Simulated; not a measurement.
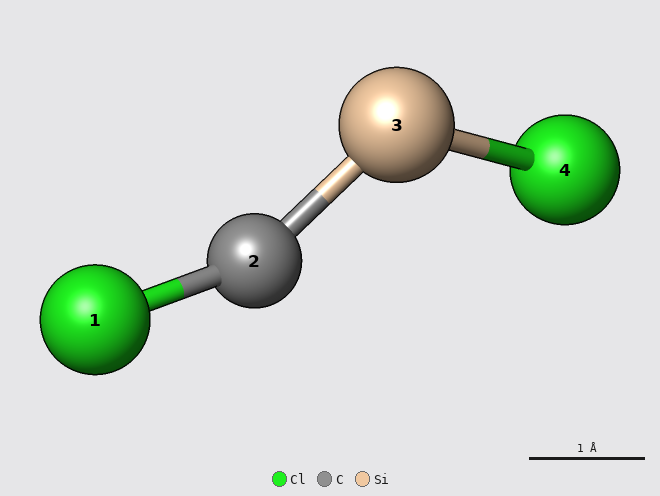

The atoms are numbered. The geometry was computed by an optimisation with PBE-D4/def2-SVP. No frequency run is at hand to confirm it as a minimum.

Which atoms are bonded, and how long are the bonds?

| bond | length (Å) |
| --- | --- |
| Cl1–C2 | 1.651 |
| C2–Si3 | 1.723 |
| Si3–Cl4 | 2.089 |

Timing: the calculation behind this (4 atoms in its input) took 5.5 s of wall time on 2 threads of Arm Neoverse V2. The host was shared with other jobs. The program was a development build.
